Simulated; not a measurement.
# Alloy of Cu2O and Ag2O (8 of 32 Cu sites exchanged), 48 atoms

Wanted: the relaxed alloy cell and its gap (PBEsol and HSE06).

Program: unnamed code, PAW, plane waves. These are calculated values, not measurements.

## Step 1: The system as built

48 atoms (24 Cu, 8 Ag, 16 O); a = 8.687 Å, b = 8.687 Å, c = 8.687 Å, α = 90.00°, β = 90.00°, γ = 90.00°. All atoms were shaken off their sites by about 0.02 Å along each axis.

Plan of the steps: (2) PBEsol cell relaxation at the single k point (¼, ¼, ¼), on 1 × NVIDIA GB300 Max-Q with 8 threads of Arm Neoverse-V2; (3) HSE06 single point at the single k point (¼, ¼, ¼), on 1 × NVIDIA GB300 Max-Q with 8 threads of Arm Neoverse-V2.

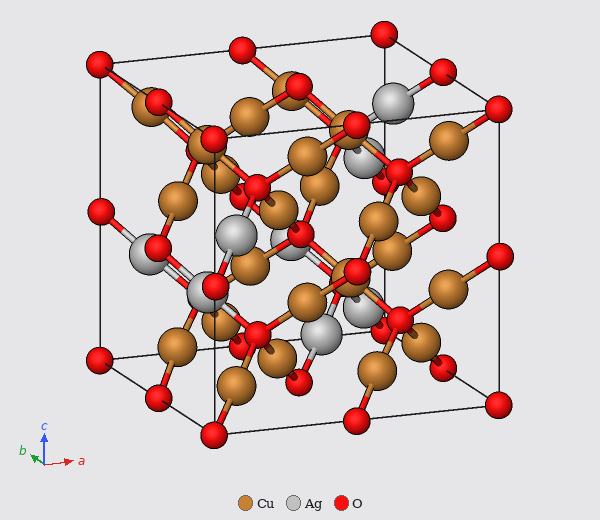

Start, viewed slightly off an axis; copper orange, silver light grey, oxygen red. Atoms on faces are repeated.

## Step 2: Relaxing cell and atoms with PBEsol

File in.yaml:

```yaml
crystal:
  lattice:
    - [8.687278, 0.000000, 0.000000]
    - [0.000000, 8.687278, 0.000000]
    - [0.000000, 0.000000, 8.687278]
  atoms:
    - { symbol: Cu, position: [0.126289, 0.123520, 0.122143] }
    - { symbol: Cu, position: [0.120995, 0.627200, 0.126477] }
    - { symbol: Cu, position: [0.123475, 0.627826, 0.619580] }
    - { symbol: Cu, position: [0.621698, 0.125609, 0.121665] }
    - { symbol: Cu, position: [0.626026, 0.124427, 0.627205] }
    - { symbol: Cu, position: [0.619383, 0.623641, 0.621905] }
    - { symbol: Cu, position: [0.371174, 0.376500, 0.126333] }
    - { symbol: Cu, position: [0.375845, 0.376200, 0.626941] }
    - { symbol: Cu, position: [0.374677, 0.874612, 0.124652] }
    - { symbol: Cu, position: [0.373365, 0.875682, 0.623423] }
    - { symbol: Cu, position: [0.876971, 0.375961, 0.128861] }
    - { symbol: Cu, position: [0.876296, 0.374454, 0.623742] }
    - { symbol: Cu, position: [0.376981, 0.127720, 0.377709] }
    - { symbol: Cu, position: [0.376205, 0.124957, 0.872047] }
    - { symbol: Cu, position: [0.374666, 0.621404, 0.377149] }
    - { symbol: Cu, position: [0.374623, 0.627691, 0.878732] }
    - { symbol: Cu, position: [0.871803, 0.125166, 0.372214] }
    - { symbol: Cu, position: [0.874701, 0.127787, 0.873391] }
    - { symbol: Cu, position: [0.874824, 0.624370, 0.375814] }
    - { symbol: Cu, position: [0.125626, 0.377191, 0.873049] }
    - { symbol: Cu, position: [0.129027, 0.875134, 0.874533] }
    - { symbol: Cu, position: [0.628209, 0.373723, 0.373756] }
    - { symbol: Cu, position: [0.623604, 0.378512, 0.872238] }
    - { symbol: Cu, position: [0.623711, 0.878061, 0.877502] }
    - { symbol: Ag, position: [0.127435, 0.125539, 0.629935] }
    - { symbol: Ag, position: [0.625613, 0.621592, 0.120292] }
    - { symbol: Ag, position: [0.875392, 0.874350, 0.121665] }
    - { symbol: Ag, position: [0.879065, 0.876750, 0.625805] }
    - { symbol: Ag, position: [0.877762, 0.623065, 0.873888] }
    - { symbol: Ag, position: [0.125884, 0.375758, 0.375036] }
    - { symbol: Ag, position: [0.124525, 0.876792, 0.376913] }
    - { symbol: Ag, position: [0.622046, 0.878183, 0.374245] }
    - { symbol: O, position: [0.997803, 0.999615, 0.999729] }
    - { symbol: O, position: [0.002106, 0.996905, 0.502513] }
    - { symbol: O, position: [0.004514, 0.500475, 0.997933] }
    - { symbol: O, position: [0.000970, 0.496016, 0.505750] }
    - { symbol: O, position: [0.498464, 0.997576, 0.997273] }
    - { symbol: O, position: [0.501023, 0.998254, 0.502011] }
    - { symbol: O, position: [0.498274, 0.502239, 0.000519] }
    - { symbol: O, position: [0.504259, 0.500980, 0.500638] }
    - { symbol: O, position: [0.252551, 0.251482, 0.249462] }
    - { symbol: O, position: [0.250451, 0.250344, 0.747284] }
    - { symbol: O, position: [0.252441, 0.747675, 0.250597] }
    - { symbol: O, position: [0.247089, 0.747906, 0.748252] }
    - { symbol: O, position: [0.752550, 0.250574, 0.248768] }
    - { symbol: O, position: [0.749971, 0.252867, 0.748753] }
    - { symbol: O, position: [0.751641, 0.749785, 0.247933] }
    - { symbol: O, position: [0.754848, 0.747973, 0.747306] }
  symmetry: { detect: false }
kpoints:
  mp_grid: { grid: [1, 1, 1], shift: [0.25, 0.25, 0.25] }
hamiltonian:
  xc: pbesol
scf:
  occupations: { method: fermi_dirac, width: 0.01 }
relax:
  f_tol: 0.03
  max_steps: 80
  escape_saddle: false
  adjacent_minimum: "off"
  cell: { fix: [shape] }
output:
  forces: true
  eigenvalues: true
  populations: true
```

Run with:

```console
$ dft run in.yaml --threads 8 --pin off --max-ram 118750MiB --runs-dir r --events-out ev --progress --plain --backend cuda --devices 0,
```

The log of this run was not kept. Its report gave:

```
                           item             value
                    plane waves             12893
                       k points                 1
                          bands               423
                      electrons               704
SCF iterations of the last step                 9
               free energy (eV)      -227255.6424
        E at zero smearing (eV)      -227255.6424
              Fermi energy (eV)            11.613
           largest force (eV/Å)  0.009 on atom 32
                 pressure (GPa)             -0.01
```

It took 14 s on 1 × NVIDIA GB300 Max-Q with 8 threads of Arm Neoverse-V2, shared host; peak host memory 2 GiB.

Step by step (solves on a freshly chosen basis count as rows, and their energies jump a little):

```
accepted step  energy change (eV)  largest force component (eV/Å)  SCF cycles  pressure (GPa)
            1               0.000                           4.729          16            2.46
            2              -3.722                           2.578          12           -0.68
            3              -5.611                           0.232          12            1.31
            4              -5.682                           0.037          10           -0.24
            5              -5.689                           0.009          11            0.00
            6              -5.689                           0.009           9           -0.01
```

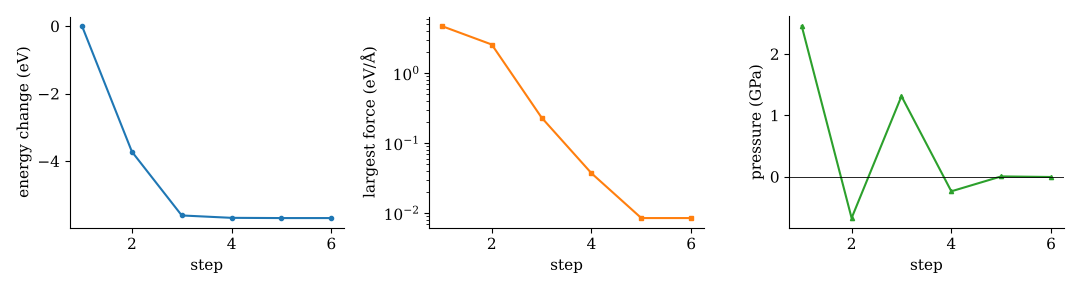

Energy, largest force component and pressure along the relaxation.

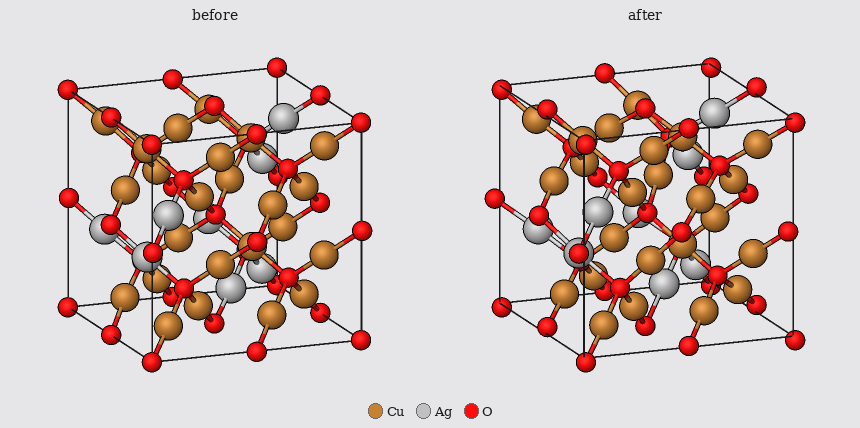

Before and after, at one scale.

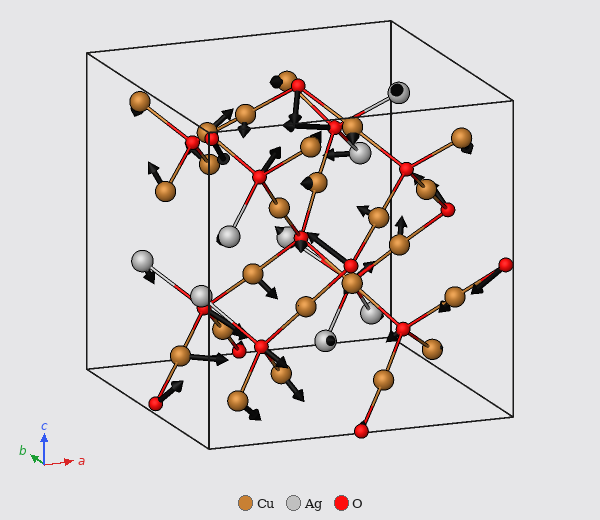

The relaxed cell; black arrows show the larger shifts of the atoms, drawn 4 times longer.

|  | before | after | change |
| --- | --- | --- | --- |
| a (Å) | 8.687 | 8.691 | +0.05 % |
| b (Å) | 8.687 | 8.691 | +0.05 % |
| c (Å) | 8.687 | 8.691 | +0.05 % |
| volume (Å³/atom) | 13.659 | 13.678 | +0.14 % |

Bond lengths by pair after relaxation (within a distance cut, which drops stretched bonds):

```
pair  count  mean (Å)  spread (Å)  least   most
Ag–O     16     2.084       0.015  2.058  2.114
Cu–O     48     1.822       0.010  1.795  1.845
```

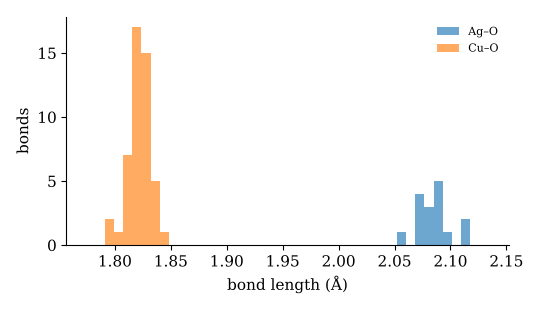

Spread of the bond lengths.

Top filled level 11.170 eV, lowest empty level 12.056 eV: 0.89 eV apart at the single k point (¼, ¼, ¼).

## Step 3: Single point with HSE06

File in.yaml:

```yaml
crystal:
  lattice:
    - [8.691469, 0.000000, 0.000000]
    - [0.000000, 8.691469, 0.000000]
    - [0.000000, 0.000000, 8.691469]
  atoms:
    - { symbol: Cu, position: [0.145397, 0.126106, 0.105794] }
    - { symbol: Cu, position: [0.149368, 0.604587, 0.127083] }
    - { symbol: Cu, position: [0.112446, 0.635141, 0.642571] }
    - { symbol: Cu, position: [0.624527, 0.125694, 0.123395] }
    - { symbol: Cu, position: [0.611597, 0.133214, 0.636044] }
    - { symbol: Cu, position: [0.603698, 0.618449, 0.625034] }
    - { symbol: Cu, position: [0.381573, 0.358241, 0.109571] }
    - { symbol: Cu, position: [0.383361, 0.378743, 0.627791] }
    - { symbol: Cu, position: [0.392704, 0.864643, 0.120686] }
    - { symbol: Cu, position: [0.358101, 0.887047, 0.639607] }
    - { symbol: Cu, position: [0.882933, 0.369968, 0.132515] }
    - { symbol: Cu, position: [0.868522, 0.382429, 0.636363] }
    - { symbol: Cu, position: [0.369637, 0.126036, 0.380916] }
    - { symbol: Cu, position: [0.387214, 0.131920, 0.882521] }
    - { symbol: Cu, position: [0.389124, 0.609251, 0.360600] }
    - { symbol: Cu, position: [0.367808, 0.616170, 0.865229] }
    - { symbol: Cu, position: [0.863041, 0.136356, 0.359347] }
    - { symbol: Cu, position: [0.885053, 0.136104, 0.859027] }
    - { symbol: Cu, position: [0.879030, 0.630386, 0.397145] }
    - { symbol: Cu, position: [0.145136, 0.375007, 0.890896] }
    - { symbol: Cu, position: [0.129187, 0.886597, 0.861291] }
    - { symbol: Cu, position: [0.620808, 0.373381, 0.367038] }
    - { symbol: Cu, position: [0.619320, 0.367138, 0.862746] }
    - { symbol: Cu, position: [0.605779, 0.868668, 0.881867] }
    - { symbol: Ag, position: [0.123789, 0.142545, 0.623326] }
    - { symbol: Ag, position: [0.628076, 0.609594, 0.124453] }
    - { symbol: Ag, position: [0.888401, 0.882647, 0.116604] }
    - { symbol: Ag, position: [0.851736, 0.883291, 0.626249] }
    - { symbol: Ag, position: [0.870439, 0.613675, 0.882732] }
    - { symbol: Ag, position: [0.127389, 0.379592, 0.374682] }
    - { symbol: Ag, position: [0.132835, 0.875184, 0.359994] }
    - { symbol: Ag, position: [0.612632, 0.880839, 0.384215] }
    - { symbol: O, position: [0.018476, 0.023255, 0.973628] }
    - { symbol: O, position: [0.982460, 0.017094, 0.478316] }
    - { symbol: O, position: [0.018520, 0.482098, 0.019615] }
    - { symbol: O, position: [0.990877, 0.511494, 0.526663] }
    - { symbol: O, position: [0.501839, 0.002128, 0.005260] }
    - { symbol: O, position: [0.474175, 0.018596, 0.526095] }
    - { symbol: O, position: [0.487194, 0.483060, 0.976838] }
    - { symbol: O, position: [0.499850, 0.490922, 0.493143] }
    - { symbol: O, position: [0.266966, 0.235853, 0.236792] }
    - { symbol: O, position: [0.272835, 0.265805, 0.765298] }
    - { symbol: O, position: [0.277520, 0.731180, 0.233325] }
    - { symbol: O, position: [0.247228, 0.750194, 0.754408] }
    - { symbol: O, position: [0.741340, 0.257203, 0.239348] }
    - { symbol: O, position: [0.749148, 0.249076, 0.746227] }
    - { symbol: O, position: [0.767384, 0.742970, 0.264541] }
    - { symbol: O, position: [0.710381, 0.740472, 0.756728] }
  symmetry: { detect: false }
kpoints:
  mp_grid: { grid: [1, 1, 1], shift: [0.25, 0.25, 0.25] }
hamiltonian:
  xc: hse06
scf:
  occupations: { method: fermi_dirac, width: 0.01 }
output:
  forces: true
  eigenvalues: true
  populations: true
  eigenstates: { kpoints: [[0.25, 0.25, 0.25]], e_range: [-6.0, 6.0], localisation: true }
```

Run with:

```console
$ dft run in.yaml --threads 8 --pin off --max-ram 118750MiB --runs-dir r --events-out ev --progress --plain --backend cuda --devices 0,
```

Log:

```text
Pseudopotentials: kind: paw
Functional definition: HSE06
  parameter a = 0.25
  parameter omega = 0.11/bohr
  exchange = pbe_x - a*pbe_x_sr(omega) + a*exact_x_sr(omega)
  correlation = pbe_c
Crystal: 48 atoms, lattice volume = 656.568 Å³
Basis set: ecut = 420 eV, 12893 PW (Γ), exchange–correlation on 120×120×120 points (8 copies of the dense FFT grid, shifted against one another)
Bands: 423, of which v1, the nominal top of the filled ones, is band 352 counted from 1 (351 counted from 0)
Symmetry: 1 space group operations
k-points: 1
Non-local potential: Cu, projectors of the file, l = 0: 3, l = 1: 2, l = 2: 3, l = 3: 1
Non-local potential: Ag, projectors of the file, l = 0: 3, l = 1: 2, l = 2: 2, l = 3: 1
Non-local potential: O, projectors of the file, l = 0: 2, l = 1: 2, l = 2: 1
PAW form: soft (Blöchl's): semilocal exchange-correlation on the pseudo side does not see the compensation charge
PAW frozen core: Cu, regenerated for the run's functional, and the local potential with it (the file was generated under x = pbe(κ = 0.804, μ = 0.2195149727645171), c = pbe(β = 0.06672455060314922))
PAW frozen core: Ag, regenerated for the run's functional, and the local potential with it (the file was generated under x = pbe(κ = 0.804, μ = 0.2195149727645171), c = pbe(β = 0.06672455060314922))
PAW frozen core: O, regenerated for the run's functional, and the local potential with it (the file was generated under x = pbe(κ = 0.804, μ = 0.2195149727645171), c = pbe(β = 0.06672455060314922))
PAW one-centre angular grid: Cu, 590 points (default); XC on 64 Gauss nodes
PAW one-centre angular grid: Ag, 590 points (default); XC on 96 Gauss nodes
PAW one-centre angular grid: O, 110 points (default); XC on 96 Gauss nodes
Initial density: superposition of atomic densities (neutral atoms: chi_scale 0, normalization atom), corrected by the library's trained network
Initial wavefunctions: pseudopotential atomic-orbital guess
Functional: x = pbe(κ = 0.804, μ = 0.2195149727645171), c = pbe(β = 0.06672455060314922), warm-up for x = pbe(κ = 0.804, μ = 0.2195149727645171) + 0.25 (exact − pbe) at short range (hse, ω = 0.20786987370883472 Å⁻¹), c = pbe(β = 0.06672455060314922); HSE06 as pw.x's `hse` composes it (authors' and Libxc's form: `xc: wpbeh`)
SCF iter   1: F=—  HF=-228782.932897 eV  |F-HF|=—  |Δ(HF+E_count)|=         —  Δρ=4.58e-3  dr2=1.32e-1  ethr=1.77e-3  ⟨swp⟩=17.0  Hψ=1870  notcnv=0
preconditioner: auto → none  [insulator: Δε(μ)=0.934 eV  Ē_g=10.110 eV  σ=0.010 eV  W_gap=1.00  n_scr=250 (ndim 8)  ℏωp=30.7 eV  f_vac=0.024  D(μ)=0.00/eV (n_scr^D=0)]
SCF iter   2: F=—  HF=-228782.998278 eV  |F-HF|=—  |Δ(HF+E_count)|=   6.54e-2  Δρ=9.55e-3  dr2=5.57e-1  ethr=1.87e-5  ⟨swp⟩=6.0  Hψ=1267  notcnv=0
SCF iter   3: F=—  HF=-228782.925103 eV  |F-HF|=—  |Δ(HF+E_count)|=   7.32e-2  Δρ=3.30e-3  dr2=5.64e-2  ethr=1.87e-5  ⟨swp⟩=5.0  Hψ=1157  notcnv=0
[... 5 lines left out ...]
SCF 1 stopped early in 7 iterations: F = -228782.918049 eV  dr2 = 4.69e-5
Initial density: handed on by an earlier stage of this run
Initial wavefunctions: those handed on with the density
Functional: x = pbe(κ = 0.804, μ = 0.2195149727645171) + 0.25 (exact − pbe) at short range (hse, ω = 0.20786987370883472 Å⁻¹), c = pbe(β = 0.06672455060314922); HSE06 as pw.x's `hse` composes it (authors' and Libxc's form: `xc: wpbeh`)
[... 1 line left out ...]
Frozen-core exchange: fock
[... 11 lines left out ...]
SCF 2 stopped early in 11 iterations: F = -228783.959836 eV  dr2 = 5.25e-5
  Residual-converged pass: ⟨swp⟩=3.0  Hψ=1094  notcnv=0  max |occ|·‖R‖ = 5.0e-6 eV (tolerance 6.7e-6 eV)  dr2=5.26e-5  dr2_onsite=8.39e-6  max |Δocc| = 0.0e0
hybrid outer 1: dexx = +4.763e-1 eV, tail = 1.64e-3 eV
[... 6 lines left out ...]
SCF iter   6: F=—  HF=-228783.959960 eV  |F-HF|=—  |Δ(HF+E_count)|=   3.45e-7  Δρ=6.71e-6  dr2=2.19e-7  ethr=2.43e-10  ⟨swp⟩=7.0  Hψ=954  notcnv=0  defer=1
SCF iter   7: F=—  HF=-228783.959960 eV  |F-HF|=—  |Δ(HF+E_count)|=   9.08e-9  Δρ=3.42e-6  dr2=4.76e-8  ethr=2.91e-11  ⟨swp⟩=6.0  Hψ=1052  notcnv=0  defer=3
[... 23 lines left out ...]
  E_hartree    = 63169.252357
  E_xc         = -3806.871886
  E_vxc        = -4831.065189  (∫ρ·V_xc dr)
  E_exx        = -3566.375843  (= α·E_x^exact, valence–valence)
  E_paw        = -71313.619835  (= ΣΔE_a)
  E_vpaw       = -11694.616865  (= ΣTr[D̂ρ^β])
  E_aug_tail   = 0.046519  (compensation charges beyond the density's cutoff)
  E_ewald      = -95264.746485
  E_core_change = -10.463706  (= ΣΔE_core)
  E_smearing   = -0.000000  (= −TS)
  E_closure    = 0.000077  (closes the sum)
  Σ components = -228783.959962   (vs F -228783.959962, Δ=0.00e0)
--- Forces (eV/Å), atoms counted from 1 ---
  atom   1  Cu    -0.04779880    -0.00450643     0.05455675
  atom   2  Cu    -0.06610194     0.08692541    -0.02482404
  atom   3  Cu     0.09569755    -0.02805485    -0.05298389
  atom   4  Cu     0.00396881     0.01037054    -0.01844351
  atom   5  Cu     0.04554852    -0.00554476    -0.03005733
  atom   6  Cu     0.01150628    -0.01005310    -0.04802557
  atom   7  Cu     0.01246618     0.04573313     0.03903233
  atom   8  Cu    -0.03447690     0.00368206    -0.02344598
  atom   9  Cu    -0.06762119     0.04760452    -0.02597106
  atom  10  Cu     0.04188672    -0.07823185    -0.03377294
  atom  11  Cu    -0.02804427    -0.01054479    -0.03410403
  atom  12  Cu    -0.01295458    -0.04199357    -0.04319562
  atom  13  Cu     0.03022455     0.01107962    -0.02264678
  atom  14  Cu    -0.01941354    -0.03461021    -0.02396929
  atom  15  Cu    -0.04107820     0.03468482     0.09935859
  atom  16  Cu     0.01291872     0.03605858     0.02349798
  atom  17  Cu    -0.02205024     0.02806143     0.00789602
  atom  18  Cu    -0.06693092     0.01175731     0.05971582
  atom  19  Cu     0.00902760    -0.06128747    -0.02983259
  atom  20  Cu    -0.05072526    -0.01252922    -0.06783663
  atom  21  Cu     0.01469186    -0.05100222     0.06569573
  atom  22  Cu     0.02255023    -0.01670244     0.05103089
  atom  23  Cu     0.03357730     0.01233107     0.03640996
  atom  24  Cu     0.03439205     0.06060389    -0.00468965
  atom  25  Ag     0.02276010     0.00136698     0.03081676
  atom  26  Ag    -0.02151583    -0.00817499    -0.02035125
  atom  27  Ag    -0.01710838    -0.00007659    -0.00755532
  atom  28  Ag     0.02811613    -0.00606529     0.02347557
  atom  29  Ag     0.03023064     0.00874007    -0.01525717
  atom  30  Ag    -0.00160272     0.00202283    -0.00655021
  atom  31  Ag     0.01074698    -0.02313939     0.02986602
  atom  32  Ag    -0.00724023    -0.00319759    -0.00266743
  atom  33  O      0.02299206    -0.01339897    -0.04934429
  atom  34  O      0.01358239     0.01358056     0.01005538
  atom  35  O     -0.00505644     0.01563326     0.03211186
  atom  36  O      0.00650587     0.02649735     0.04101164
  atom  37  O      0.02411655    -0.03565286     0.01764511
  atom  38  O     -0.03415433     0.02109841    -0.00327357
  atom  39  O      0.03454670    -0.01831812     0.03030335
  atom  40  O     -0.02323284     0.01400202    -0.02146625
  atom  41  O      0.01981255    -0.01341352     0.02067840
  atom  42  O     -0.00223278    -0.01327138    -0.02407106
  atom  43  O      0.05423502    -0.04197796    -0.00924660
  atom  44  O     -0.07398123     0.04425250    -0.01551580
  atom  45  O      0.01984487    -0.02600830    -0.01004091
  atom  46  O      0.00261464     0.00833575    -0.00266974
  atom  47  O     -0.02266935     0.02263264    -0.03494342
  atom  48  O      0.00740881    -0.00931807     0.03359852
  max |Σ_I F_I| component: 2.03e-5 eV/Å
--- Band table (eV) ---
[... 1 line left out ...]
--- Löwdin populations: 48 sites ---
  site symbol       q [e]
     0     Cu     18.4144
     1     Cu     18.4088
     2     Cu     18.4101
     3     Cu     18.4149
     4     Cu     18.4157
     5     Cu     18.4168
     6     Cu     18.4293
     7     Cu     18.4236
     8     Cu     18.4191
     9     Cu     18.4207
    10     Cu     18.4187
    11     Cu     18.4208
    12     Cu     18.4165
    13     Cu     18.4303
    14     Cu     18.4172
    15     Cu     18.4268
    16     Cu     18.4204
    17     Cu     18.4173
    18     Cu     18.4186
    19     Cu     18.4256
    20     Cu     18.4195
    21     Cu     18.4241
    22     Cu     18.4251
    23     Cu     18.4195
    24     Ag     18.4472
    25     Ag     18.4475
    26     Ag     18.4516
    27     Ag     18.4536
    28     Ag     18.4501
    29     Ag     18.4516
    30     Ag     18.4518
    31     Ag     18.4546
    32      O      6.9886
    33      O      6.9888
    34      O      6.9906
    35      O      6.9917
    36      O      6.9894
    37      O      6.9905
    38      O      6.9897
    39      O      6.9892
    40      O      6.9924
    41      O      6.9897
    42      O      6.9898
    43      O      6.9891
    44      O      6.9885
    45      O      6.9891
    46      O      6.9883
    47      O      6.9912
  spilling = 0.003525 (of n_electrons = 704.000000)
```

Wall time 31 s (1 × NVIDIA GB300 Max-Q with 8 threads of Arm Neoverse-V2, shared host); peak host memory 3.2 GiB.

The program warns that the k points sampled are too few to trust the gap.

At the single k point (¼, ¼, ¼) the filled levels end at 10.324 eV and the empty ones begin at 12.661 eV, a spacing of 2.34 eV.

The states next to the gap (eigenstates.tsv), from the top filled level:

```
level (eV)  spin  filling  atoms sharing it  main element  its share  largest atom
     -0.41  both     2.00              25.8            Cu       0.70             –
     -0.35  both     2.00              27.6            Cu       0.74   Cu23 (0.10)
     -0.31  both     2.00              24.1            Cu       0.76    Cu8 (0.13)
     -0.24  both     2.00              22.7            Cu       0.76   Cu20 (0.10)
     -0.21  both     2.00              19.1            Cu       0.79   Cu16 (0.14)
     -0.13  both     2.00              17.6            Cu       0.75    Cu7 (0.14)
      0.00  both     2.00              32.4            Cu       0.67             –
      2.34  both     0.00              42.1            Cu       0.51             –
```

The largest force by HSE06 is 0.11 eV/Å, on Cu15: the geometry is not this level's minimum.

## Step 4: Summary of results

| level | time | top filled to lowest empty (eV) |
| --- | --- | --- |
| PBEsol, relaxation | 14 s (GPU) | 0.89 |
| HSE06 | 31 s (GPU) | 2.34 |

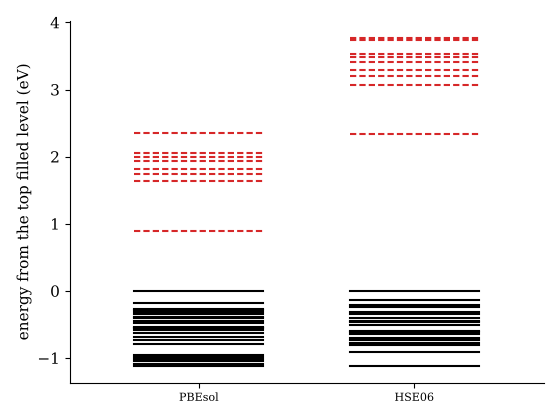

Levels near the gap by PBEsol, HSE06: filled black, empty red and dashed.

| quantity | value |
| --- | --- |
| relaxation | 6 recorded steps, 5.69 eV gained |
| largest shift | 0.40 Å (O48) |
| relaxed cell | a = 8.691 Å, b = 8.691 Å, c = 8.691 Å, α = 90.00°, β = 90.00°, γ = 90.00° |
| mean bonds | Ag–O 2.084, Cu–O 1.822 Å |

Relaxation gains 5.69 eV, with shifts up to 0.40 Å (O48), while the volume changes by +0.1 %. The mean lengths of the listed bonds run from Cu–O 1.82 Å to Ag–O 2.08 Å. At the same k points, PBEsol gives a spacing 1.45 eV smaller than the 2.34 eV of HSE06. With one k point the spacing samples only the states that fold onto it, so it can exceed the gap over the zone.
